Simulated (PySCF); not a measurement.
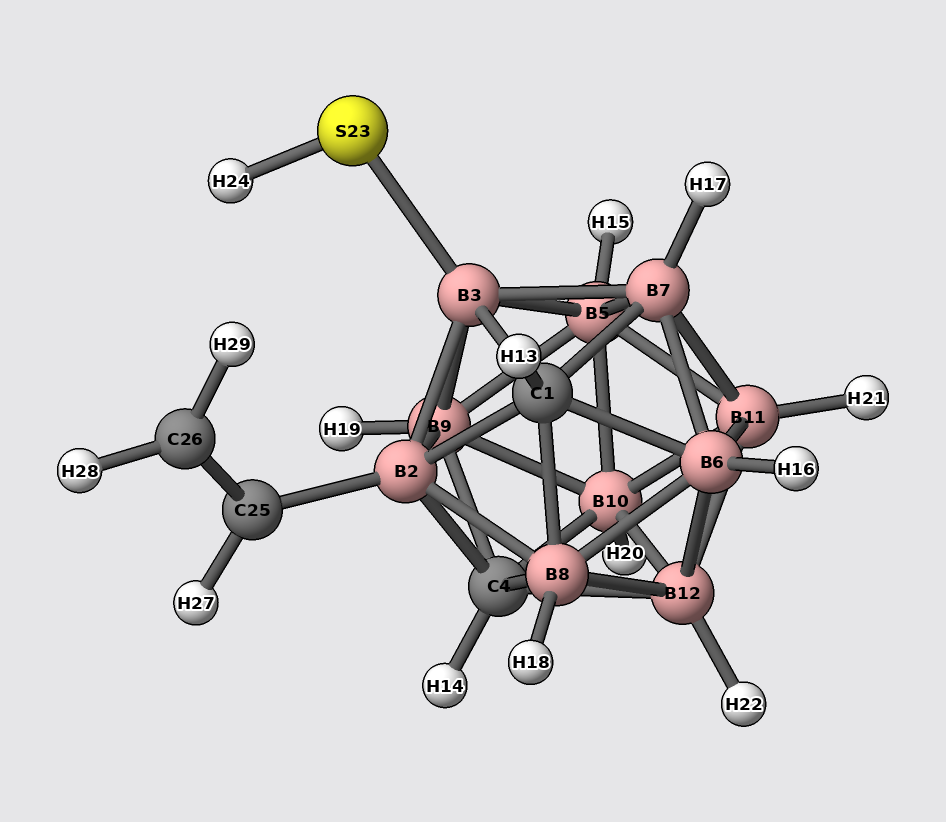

The questions are on isotropic NMR shieldings of the B atoms. The geometry was computed by an optimisation with GFN2-xTB. No frequency run is at hand to confirm it as a minimum. Level of theory: GIAO B97-D/pcSseg-1 NMR shielding, non-relativistic, gas phase (PySCF 2.14.0).

List the isotropic NMR shieldings of the B atoms.

| atom | σ (ppm) |
| --- | --- |
| B2 | 113.2 |
| B3 | 104.8 |
| B5 | 109.0 |
| B6 | 116.4 |
| B7 | 110.2 |
| B8 | 117.3 |
| B9 | 115.3 |
| B10 | 109.4 |
| B11 | 113.9 |
| B12 | 119.5 |

The geometry is semi-empirical. Around B such bond lengths and angles can be off by a tenth of an ångström or more and by several degrees, and values that hang on the shape move with them.

The B97-D/pcSseg-1 NMR shielding run behind this (29 atoms in its input) took 63 s on one thread of Arm Neoverse N1, with a peak memory of 0.63 GiB. The host was shared with other jobs, which can slow a run.
